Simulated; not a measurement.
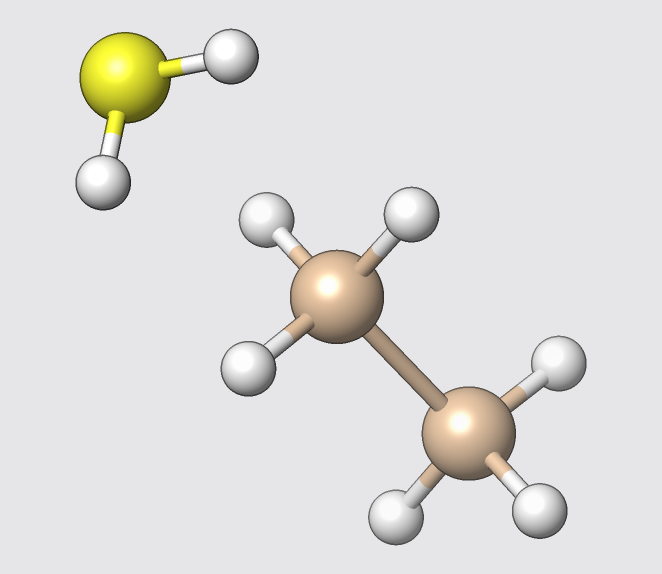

Simulated data, not a measurement (program: the program).

A ball-and-stick model of a molecule. Every bond is drawn as one stick, whatever its order. Colours: silicon light orange, hydrogen white, sulfur yellow.

Identify the structure.

Formula H8SSi2. Judged by distances it falls into 2 fragments: Si2H6, H2S. Coordination: 2 Si tetrahedral; 1 S bent.

Timing: a run of the PBE0-D4/def2-TZVP calculation behind this (11 atoms in its input) took 1.7 min on 4 threads of Arm Neoverse V1. The host was shared, so the time is rough. The program was a development build.
